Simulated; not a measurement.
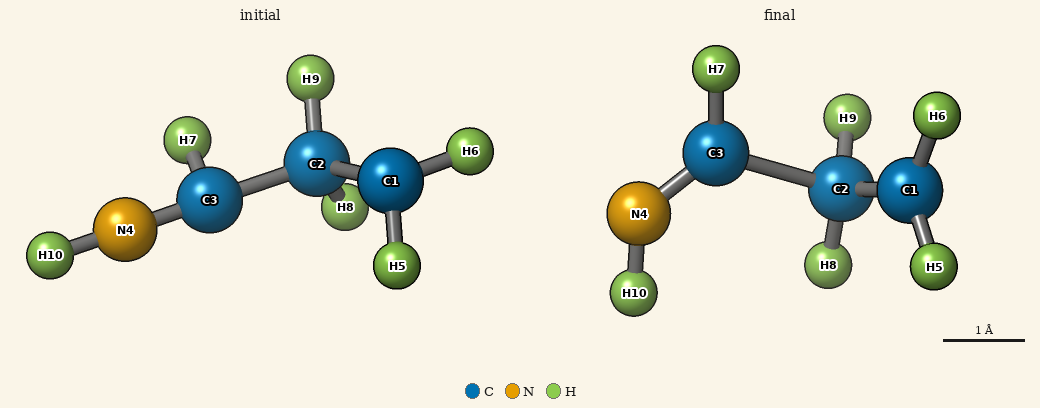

The structure of C₃H₆N (charge +1) before (left) and after (right) a relaxation, at one scale.

The picture is a ball-and-stick view, seen from a free direction.



The calculation used RKS PBE-D4/def2-SVP. (force threshold 0.03 eV/Å; at most 250 steps)

> Summarise the run.

The energy falls by 4.907 eV in 25 accepted moves (29 points after the start). Largest force component: 8.3 eV/Å at the start, 0.014 eV/Å at the end. The line search rejected the trial steps at points 9, 14, 16, 24 of the run, counted from 0. H7 moves most after the best rigid fit: 1.53 Å. Largest moves by element: H 1.53 Å, C 0.64 Å, N 0.24 Å. Near-neighbour distances that change, for instance: C2–C3 1.433 → 1.755 Å, C1–C2 1.537 → 1.398 Å, C3–N4 1.139 → 1.225 Å, C3–H7 1.060 → 1.106 Å. Bond angles that change, for instance: C2–C3–N4 178.7° → 121.6°, C3–N4–H10 179.4° → 130.9°, N4–C3–H7 96.6° → 127.1°.

Run time: the run behind this (10 atoms in its input) took 40 s of wall time on 2 threads of Arm Neoverse V1. Command: `dft run in.yaml --threads 2 --pin off --events-out ev --progress --plain --max-ram 4352MiB`. The host was shared, so the time is rough. The program was a development build.
